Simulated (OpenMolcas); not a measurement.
# doublet [HNO2]+, step by step

Wanted: a single-point energy (UHF/STO-3G), then a single-point energy (CASSCF(3,3)/STO-3G) of doublet [HNO2]+. 

Program for the calculation: OpenMolcas 26.06.

3 further runs of the same task are left out: 1 for a known fault of the program, 2 set aside as unsound or not needed.

### 1 The molecule

The species is [HNO2]+ (4 atoms), meant as a doublet with charge +1. SMILES of the parent species: `O=NO`. Geometry: relaxed at GFN2-xTB. That shape belongs to the parent species and isn't relaxed for this state.

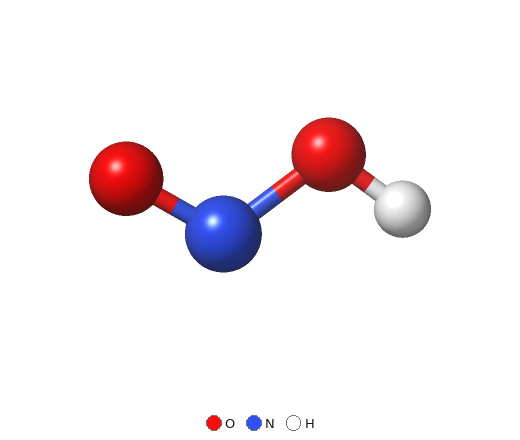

The structure, seen from a chosen angle (oxygen red, nitrogen blue, hydrogen white).

### 2 A single-point energy at UHF/STO-3G (run 1)

File step1.input:

```
* HNO2 Hartree-Fock

&gateway
 baslib=$CurrDir
 coord
 4
 angstrom
 O        0.424700       0.045690       1.471310
 N        0.319310      -0.411420       0.387280
 O       -0.357270       0.415910      -0.505360
 H       -0.386730      -0.050180      -1.353230
 basis=STO-3G
 group=NoSym

&seward

&scf
 uhf
 charge=1
 spin=2
 scramble=0.25
 prorbitals=1 1
```

The basis set STO-3G is read from a file made from the Basis Set Exchange's data (not shown).

On the command line:

```
$ export MOLCAS_MEM=1860
$ pymolcas step1.input > step1.log
```

Output:

```text
--- Start Module: gateway ---
[...]
--- Stop Module: gateway /rc=_RC_ALL_IS_WELL_ ---
--- Start Module: seward ---
[...]
      Basis functions           16
--- Stop Module: seward /rc=_RC_ALL_IS_WELL_ ---
--- Start Module: scf ---
[...]
       Convergence after  37 Iterations
[...]
::    Total SCF energy                               -201.6227357596
[...]
      Total spin, S                                     0.6010142518
[...]
      Total electronic charge=   23.000000
      Total            charge=    1.000000
[...]
      Dipole Moment (debye):
      Origin of the operator (angstrom)=    0.1098    0.0334    0.4151
                   X= -1.2026E-01               Y= -7.6008E-01               Z= -1.6201E+00           Total=  1.7936E+00
      Center of Charge (angstrom)
[...]
--- Stop Module: scf /rc=_RC_ALL_IS_WELL_ ---
[...]
```

Run time: 2.3 s. Hardware: 1 thread of Arm Neoverse V1, shared host; peak memory 0.37 GiB.

### 3 A single-point energy at CASSCF(3,3)/STO-3G (run 2)

File step2.input:

```
* HNO2 CASSCF
>>> EXPORT MOLCAS_PRINT=2
&GATEWAY
BasLib=$CurrDir
Coord
4
angstrom
O        0.424700       0.045690       1.471310
N        0.319310      -0.411420       0.387280
O       -0.357270       0.415910      -0.505360
H       -0.386730      -0.050180      -1.353230
Basis=STO-3G
Group=NoSym
&SEWARD
&RASSCF
FileOrb=$CurrDir/step1.UnaOrb
Spin=2
Nactel=3 0 0
Inactive=10
Ras2=3
OrbListing=Nothing
OrbAppear=Compact
```

The basis set STO-3G is read from a file made from the Basis Set Exchange's data (not shown).

On the command line:

```
$ export MOLCAS_MEM=1860
$ pymolcas step2.input > step2.log
```

Output:

```text
--- Start Module: gateway ---

                                              &GATEWAY

                       available to each process: 1.9 GB of memory, 1 thread

 Basis Set     1 Label: O.STO-3G
 Basis set is read from library:.
 basistype.tbl is not found

 Basis Set     2 Label: N.STO-3G
 Basis set is read from library:.
 basistype.tbl is not found

 Basis Set     3 Label: O.STO-3G
 Basis set is read from library:.
 basistype.tbl is not found

 Basis Set     4 Label: H.STO-3G
 Basis set is read from library:.
 basistype.tbl is not found

++    Symmetry information:
      ---------------------

                    Character Table for C1

                             E
                    a        1  x, y, xy, Rz, z, xz, Ry, yz, Rx, I
--

++    Basis set information:
      ----------------------

      Basis set label: O.STO-3G.........

      Electronic valence basis set:
      ------------------
      Associated Effective Charge   8.000000 au
      Associated Actual Charge      8.000000 au
      Nuclear Model: Point charge

      Shell  nPrim  nBasis  Cartesian Spherical Contaminant
         s       6       2        X
         p       3       1        X

      Basis set label: N.STO-3G.........

[... 132 lines left out ...]
      Nuclear repulsion energy =   69.81541705
[... 67 lines left out ...]
                                         RASSCF iterations: Energy and convergence statistics
[... 17 lines left out ...]
      Note: transformation to natural orbitals
[... 3 lines left out ...]
      energy=    -201.653577
[... 4 lines left out ...]
      Natural orbitals and occupation numbers for root  1
[... 6 lines left out ...]
++    Final optimization conditions:
[... 13 lines left out ...]
      Final state energy(ies):
[... 3 lines left out ...]
      Von Neumann Entropy (Root   1) =  0.82457
[... 23 lines left out ...]
++    Molecular properties:
      ---------------------

      Charge (e):
                      =    1.0000
      Dipole Moment (debye):
      Origin of the operator (angstrom)=    0.1098    0.0334    0.4151
                   X= -5.0537E-02               Y= -8.8186E-01               Z= -1.5870E+00           Total=  1.8163E+00
      Center of Charge (angstrom)
                     X=    0.09926615               Y=   -0.15016218               Z=    0.08468899
      Quadrupole Moment (debye*angstrom):
      Origin of the operator (angstrom)=    0.1098    0.0334    0.4151
                  XX= -1.2872E+01              XY=  4.7121E-01              XZ=  1.8809E+00              YY= -1.3930E+01
                  YZ=  3.9333E-01              ZZ= -6.3903E+00
      In traceless form (debye*angstrom)
                  XX= -2.7113E+00              XY=  7.0682E-01              XZ=  2.8214E+00              YY= -4.2992E+00
                  YZ=  5.9000E-01              ZZ=  7.0105E+00
--

      Mulliken spin population analysis for root number:  1
      ---------------------------------------------------

++    Molecular charges:
      ------------------

      Mulliken spin population per centre
      ---------------------------

                O1      N2      O3      H4
      Total    0.6214  0.2396  0.1390 -0.0000

      Total electronic spin=    1.000000
--

      Average orbitals are written to the RASORB file
      Natural orbitals for root   1 are written to the RASORB.1 file
      Spin density orbitals for root   1 are written to the SPDORB.1 file

--- Stop Module: rasscf /rc=_RC_NOT_CONVERGED_ ---
--- Module rasscf spent 4 seconds ---

.#######################.
.# Convergence problem #.
.#######################.

    Timing: Wall=5.62 User=4.30 System=1.28
```

Wall time 6 s (1 thread of Arm Neoverse V1, shared host); peak memory 0.37 GiB.

No converged result was reached.

### 4 Summary of results

| quantity | value |
| --- | --- |
| run 1, UHF/STO-3G: total energy | -201.62274 Eh |
| run 1, UHF/STO-3G: HOMO energy (highest over α and β) | -21.92 eV |
| run 1, UHF/STO-3G: LUMO energy (lowest over α and β) | -6.32 eV |
| run 1, UHF/STO-3G: ⟨S²⟩ | 0.962 |
| run 2, CASSCF(3,3)/STO-3G | no result (not converged) |

**Reading.** ⟨S²⟩ (run 1, UHF/STO-3G) is 0.96 where a pure doublet has 0.75: the reference is spin-contaminated. Mulliken charges (run 1, UHF/STO-3G) run from -0.04 on O3 to +0.39 on H4; they depend strongly on the basis. 1 of the 2 runs did not end normally.
